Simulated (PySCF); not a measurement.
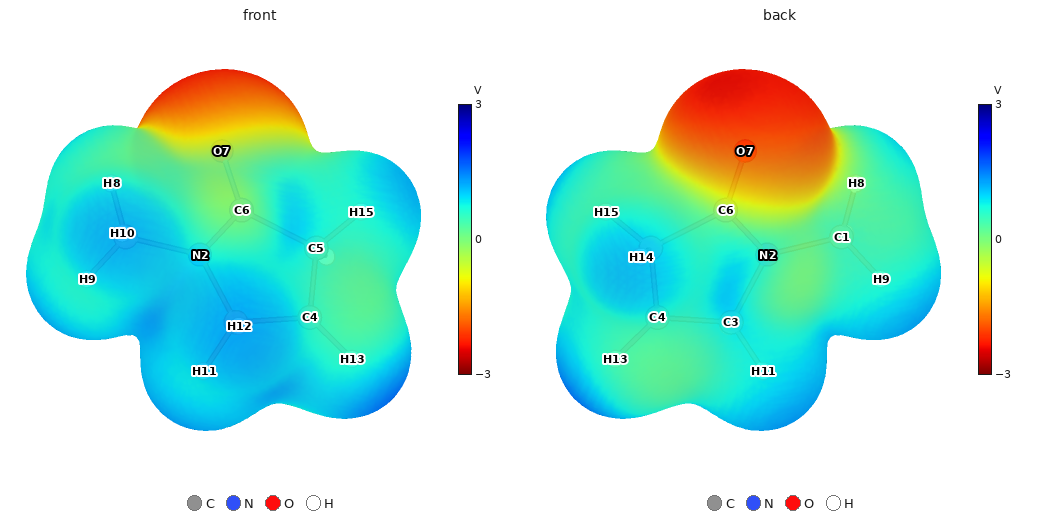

C5H8NO (doublet). The molecular electrostatic potential painted on the density surface at 0.004 e/bohr³, seen from the front and from behind; the colour scale runs from red (negative) to blue (positive).

Geometry: GFN2-xTB.

Theory: UKS B3LYP, pcH-1 on C H N O, non-relativistic, mean-field spin-orbit, GIAO in PySCF 2.14.0, density-fitted response routines.

```yaml
atoms:
  - { symbol: C, position_ang: [1.9987, -0.3114, -0.0191] }
  - { symbol: N, position_ang: [0.5767, -0.1208, 0.0077] }
  - { symbol: C, position_ang: [-0.0389, 1.0535, -0.5546] }
  - { symbol: C, position_ang: [-1.4810, 0.8386, -0.3085] }
  - { symbol: C, position_ang: [-1.6947, -0.4427, 0.3862] }
  - { symbol: C, position_ang: [-0.2881, -1.0046, 0.5534] }
  - { symbol: O, position_ang: [0.0203, -2.0514, 1.0777] }
  - { symbol: H, position_ang: [2.2124, -1.2633, 0.4646] }
  - { symbol: H, position_ang: [2.3667, -0.3365, -1.0482] }
  - { symbol: H, position_ang: [2.5072, 0.4926, 0.5198] }
  - { symbol: H, position_ang: [0.2052, 1.1475, -1.6278] }
  - { symbol: H, position_ang: [0.3479, 1.9680, -0.0705] }
  - { symbol: H, position_ang: [-2.2477, 1.5285, -0.5949] }
  - { symbol: H, position_ang: [-2.3157, -1.1518, -0.1759] }
  - { symbol: H, position_ang: [-2.1734, -0.3382, 1.3682] }
```

Question: Which sites attract a positive test charge, and which a negative one?

Answer: A positive charge is drawn to the negative regions and a negative charge to the positive ones. The most negative region (about −2.4 V, or −55 kcal/mol for a unit charge) lies over O7, the most positive (about +1.5 V, or +35 kcal/mol for a unit charge) over H13. O7 is a likely acceptor of a hydrogen bond.

The PySCF run behind this (15 atoms in its input) took 51 s on one thread of Arm Neoverse V2, with a peak memory of 0.97 GiB. The host was shared, so the time is rough.
